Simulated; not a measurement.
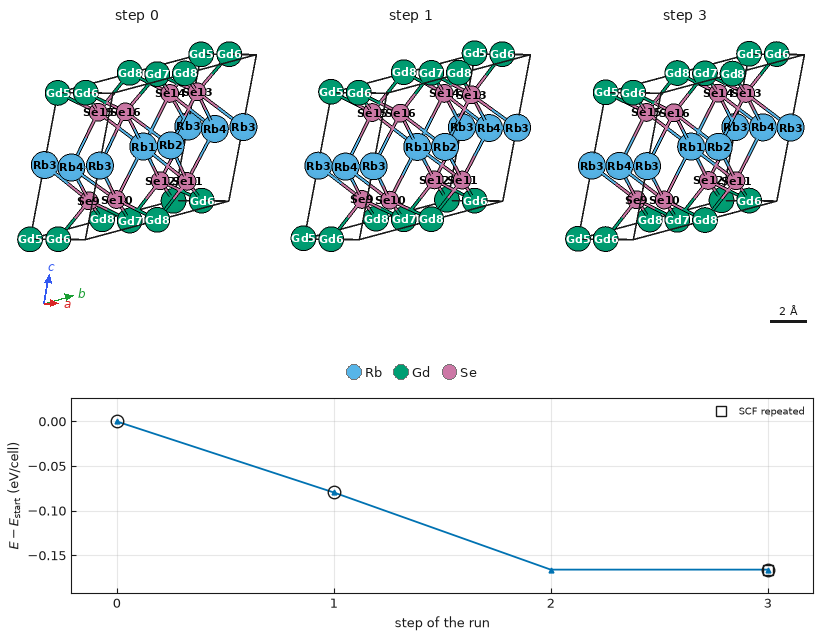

Frames of a relaxation of crystalline RbGdSe₂ (a generated structure, set up in P1), marked on the history of the run. A ball-and-stick model of the cell of the calculation, reduced to other axes, seen from a free direction. Lengths and directions refer to the drawn axes.

Level of theory: DFT r2SCAN, scalar-relativistic, plane waves, PAW. (plane-wave cutoff 500 eV; k-point mesh 2 × 2 × 2; occupations gaussian; smearing width 0.02 eV; collinear spin; atoms relaxed in a fixed cell; force threshold 0.03 eV/Å; at most 25 steps)

Question: Describe the path.

Answer: After 2 accepted moves (3 points after the start) the energy has fallen by 0.166 eV per cell of the calculation. Largest force component: 0.63 eV/Å at the start, 0.012 eV/Å at the end. 1 step only repeated the SCF at the same geometry. Se13 moves most: 0.12 Å roughly along [3 0 −2]. Largest moves by element: Se 0.12 Å, Rb 0.09 Å, Gd 0.07 Å. The cell stays as it was. Some distances before and after: Gd7–Se13 2.771 → 2.923 Å, Rb2–Se9 3.574 → 3.448 Å, Gd6–Se15 2.820 → 2.921 Å, Rb4–Se13 3.517 → 3.448 Å. Among the angles between lasting bonds that change: Rb4–Se13–Gd8 162.6° → 168.2°, Se13–Gd7–Se16 98.2° → 93.8°, Gd6–Se13–Gd7 98.2° → 93.9°. The space group (tolerance 0.01 Å) goes from P1 (No. 1) to R-3m (No. 166). Cost: 3 min on 8 threads of Arm Neoverse V1 (shared host), peak memory 4.9 GiB. From step 0 to 1: Se13 moves most (0.19 Å), energy −79.5 meV per cell of the calculation. From step 1 to 3: Se13 moves most (0.07 Å), energy −86.4 meV per cell of the calculation.
